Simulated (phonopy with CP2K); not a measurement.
# How the atoms of ZrSeS vibrate

A single layer of ZrSeS with a hexagonal cell, 3.0 Å from its lowest to its highest nuclei. The arrows show how the atoms move in two of the vibrations at the zone centre; half a period later all arrows turn round. Modes computed with LDA in CP2K and phonopy by finite displacements in a 1 × 1 × 1 supercell (9 × 9 × 1 k-points for the unit cell).

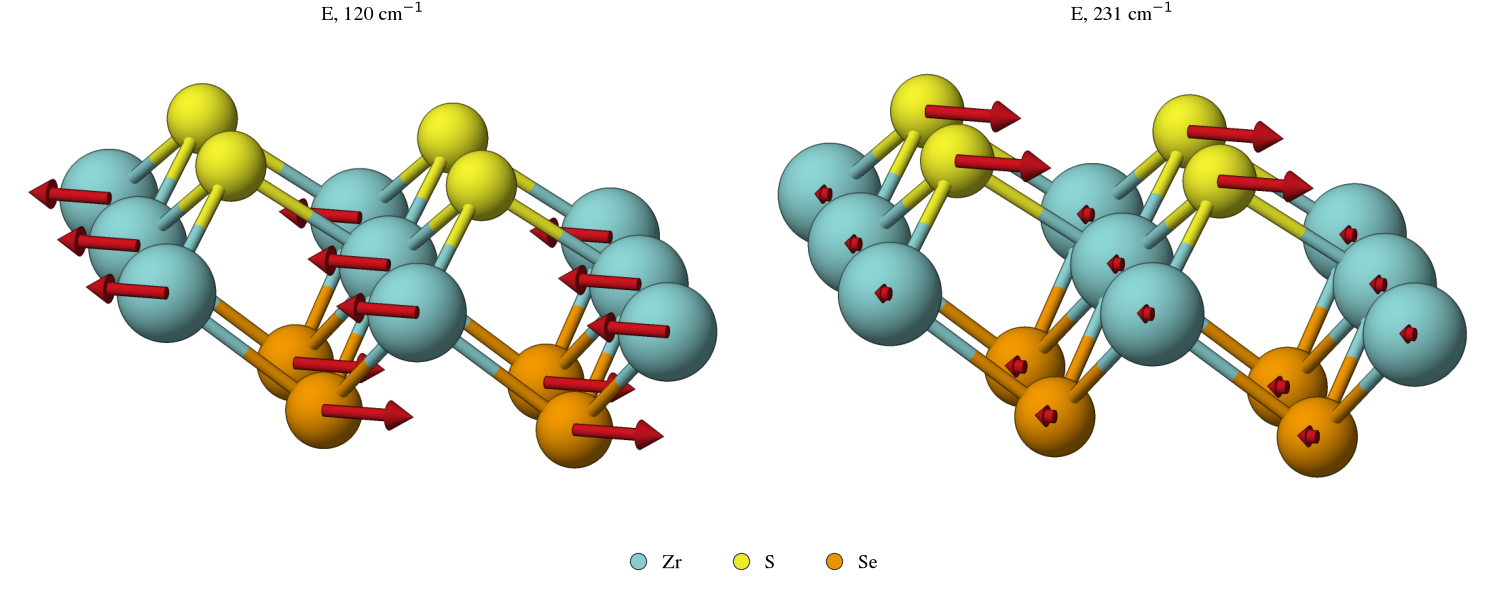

- The E mode at 120 cm⁻¹ is twofold, so the motion can also point elsewhere; in it Se has 51 % of the kinetic energy.
- The E mode at 231 cm⁻¹ is twofold, so the motion can also point elsewhere; in it S has 84 % of the kinetic energy.

Cost of the run (CP2K, forces on displaced supercells, LDA, ZrSeS, 3 atoms, k-mesh 9×9×1, basis DZVP-MOLOPT-SR-GTH, supercell 1×1×1): 3.5 min of wall time on 2 threads of Arm Neoverse V2, shared host.
